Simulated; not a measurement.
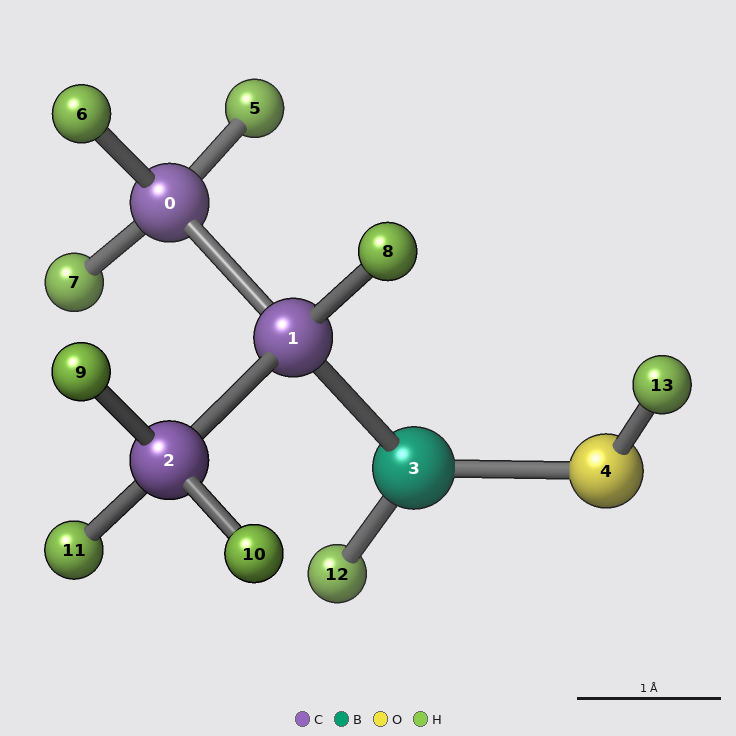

Starting geometry of the run. Atoms are numbered from 0, in the order of the input.

Input:

```yaml
crystal:
  periodic: [false, false, false]
  atoms:
    - {symbol: C, position_ang: [-1.383478, 0.565916, 0.170291]}
    - {symbol: C, position_ang: [0.115393, 0.259103, 0.141124]}
    - {symbol: C, position_ang: [0.463649, -0.798051, 1.191218]}
    - {symbol: B, position_ang: [0.532325, -0.247217, -1.289530]}
    - {symbol: O, position_ang: [1.431850, 0.381024, -2.082366]}
    - {symbol: H, position_ang: [-1.656864, 1.353237, -0.537314]}
    - {symbol: H, position_ang: [-1.696838, 0.891322, 1.167143]}
    - {symbol: H, position_ang: [-1.966980, -0.323631, -0.084589]}
    - {symbol: H, position_ang: [0.660010, 1.182461, 0.389233]}
    - {symbol: H, position_ang: [0.153203, -0.474861, 2.189707]}
    - {symbol: H, position_ang: [1.536582, -1.004912, 1.227701]}
    - {symbol: H, position_ang: [-0.046882, -1.741470, 0.976612]}
    - {symbol: H, position_ang: [0.049649, -1.247280, -1.751063]}
    - {symbol: H, position_ang: [1.795280, 1.175260, -1.679265]}
basis:
  gaussian: {orbitals: "6-31G*"}
hamiltonian: {xc: {name: revPBE}, dispersion: d3bjatm}
md: {timestep: 0.5 fs, n_steps: 50, ensemble: nvt_langevin, temperature: 700, initial_velocities: maxwell_boltzmann, friction: 0.01, seed: 402}
```

It was started with:

```sh
dft run in.yaml --threads 4 --pin off --events-out ev --progress --plain --max-ram 10444MiB
```

What the program printed (its end):

```
mean field -5979.67589822 eV, -219.7490360897 hartree, gradient 3.0e-5 eV, S^2 0.000000; 1 other end points of the search recorded, 0 dependent functions left out
the calculation of the forces begins
reference -5979.67592963 eV, -219.7490372441 hartree; 20, 20 occupied and 73, 73 virtual orbitals, 1181 factors
md step    50: t =    25.00 fs  T =   400.8 K  F+E_penalty+E_count = -5980.32462769 eV  E_kin = 0.725225 eV  (30 SCF iters, 3 dispersion substeps)
Total energy: -5980.32465910 eV, -219.7728776122 hartree
Atom 0 at    -1.534766     0.411499     0.163286 Å, force     0.936542    -0.767777     1.481407 eV/Å
Atom 1 at     0.097954     0.198541     0.145964 Å, force    -1.503995     1.939606    -0.872866 eV/Å
Atom 2 at     0.679091    -0.642398     1.238413 Å, force     1.313508    -1.353319     2.693080 eV/Å
Atom 3 at     0.442280    -0.255257    -1.363232 Å, force    -0.286811     0.568498     1.035543 eV/Å
Atom 4 at     1.482911     0.295166    -2.024180 Å, force     1.966477     0.818531    -0.103526 eV/Å
Atom 5 at    -1.954139     0.546792    -0.839291 Å, force    -0.032566    -0.308445    -0.249483 eV/Å
Atom 6 at    -1.832266     1.304900     0.727364 Å, force     0.238837     0.338240     0.154617 eV/Å
Atom 7 at    -2.053649    -0.429414     0.733308 Å, force     0.525976     0.458088    -0.941469 eV/Å
Atom 8 at     0.542590     1.246962     0.311034 Å, force    -0.402450    -0.872906    -0.522319 eV/Å
Atom 9 at     0.910508    -0.119664     2.291410 Å, force    -0.281611    -0.607784    -2.163543 eV/Å
Atom 10 at     1.603180    -1.244143     0.930546 Å, force    -0.485192     1.038668     0.270239 eV/Å
Atom 11 at     0.024932    -1.468199     1.549849 Å, force    -0.537287    -0.136148    -0.114949 eV/Å
Atom 12 at    -0.254385    -0.955778    -2.043591 Å, force    -0.110349    -0.264103    -0.011341 eV/Å
Atom 13 at     2.128414     0.855498    -1.468016 Å, force    -1.341079    -0.851148    -0.655392 eV/Å
Dipole moment:     0.165984     0.184240     0.252346 e Å
```

Self-consistency was reached.

Run time: the run behind this (14 atoms in its input) took 51 s (wall time) on 4 threads of Arm Neoverse V1. The host was shared, so the time is rough. The program was a development build.
